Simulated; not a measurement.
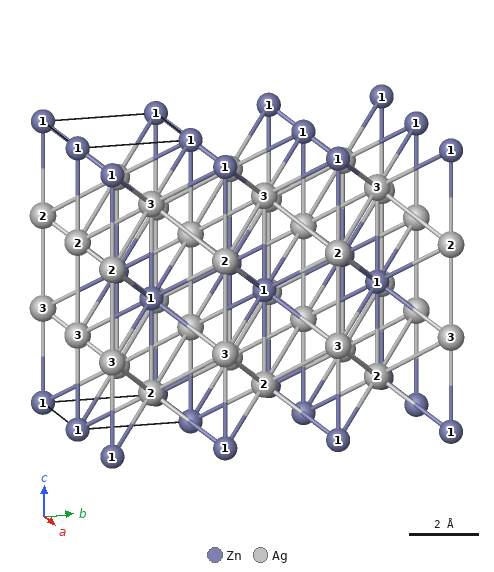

Crystalline ZnAg2 (built on the MoSi2 (C11b)_139 type), before the relaxation. A ball-and-stick model of the conventional cell (2 times the calculation's cell), repeated 2 × 3 × 1 with one cell outlined, seen slightly off an axis. Lengths and directions refer to the drawn axes.

Case: MoSi2 (C11b) type (I4/mmm, No. 139).

These are results of DFT PBE, scalar-relativistic, plane waves, PAW, not measurements.

Input file:
```yaml
crystal:
  lattice:
    - [-1.7354148006, 1.7354148006, 4.2571894326]
    - [1.7354148006, -1.7354148006, 4.2571894326]
    - [1.7354148006, 1.7354148006, -4.2571894326]
  atoms:
    - { symbol: Zn, position: [0.0, 0.0, 0.0] }
    - { symbol: Ag, position: [0.665, 0.665, 0.0] }
    - { symbol: Ag, position: [0.335, 0.335, 0.0] }
basis:
  ecutwfc: 420
kpoints:
  mp_grid: { grid: [18, 18, 18] }
hamiltonian:
  xc: pbe
scf:
  occupations: { method: gaussian, width: 0.1 }
output:
  forces: true
  stress: true
  eigenvalues: true
relax:
  adjacent_minimum: "off"
  f_tol: 0.01
  max_steps: 80
  cell: { stress_tol: 0.05 }
```

Command:
```bash
dft run input.yaml --threads 1 --pin off --max-ram 2560MiB --backend cpu --events-out ev --progress --plain --runs-dir out
```

> Where does the relaxation end?

Over 11 accepted moves (16 points after the start) the energy falls by 37.7 meV per atom. The largest force component goes from 0.099 to 0.0005 eV/Å. The pressure goes from −0.48 to −0.01 GPa. The line search rejected the trial steps at points 4, 11 of the run, counted from 0. The SCF was repeated 3 times at an unchanged geometry on a basis and grid sized afresh for the cell, which shifted the energy by 0.7 meV per atom at most. The largest moves relative to the cell, 0.080 Å, are those of Ag2 and Ag3. Ag2 goes along −c. Zn stays in place. The drawn cell changes as follows: a = b 3.471 → 3.123 Å (−10.0 %), c 8.514 → 10.266 Å (+20.6 %); the volume changes by −2.4 %. Among the contacts that change: Zn1–Ag2 2.852 → 3.519 Å, Ag2–Ag3 2.810 → 3.229 Å, Ag2–Ag2 3.471 → 3.123 Å, Zn1–Ag2 (another image) 2.828 → 2.736 Å. The space group stays I4/mmm (No. 139). Cost: 11 min on 1 thread of Arm Neoverse V2, on a shared host, peak memory 0.77 GiB.

Final geometry:

```
CELL_PARAMETERS angstrom
-1.56169 1.56169 5.13308
1.56169 -1.56169 5.13308
1.56169 1.56169 -5.13308
ATOMIC_POSITIONS crystal
Zn 0.00000 0.00000 0.00000
Ag 0.65725 0.65725 0.00000
Ag 0.34275 0.34275 0.00000
```

After the run, drawn alike:

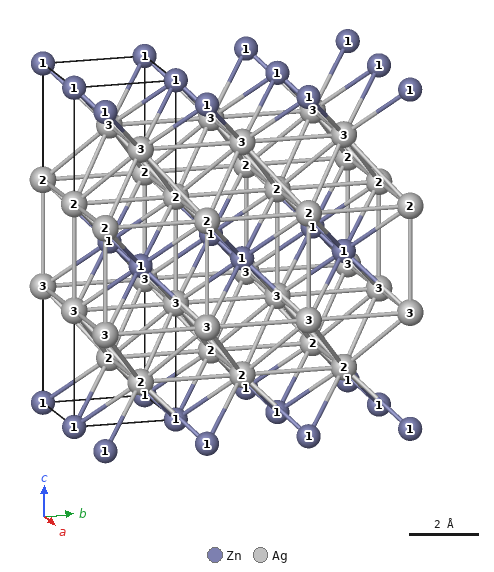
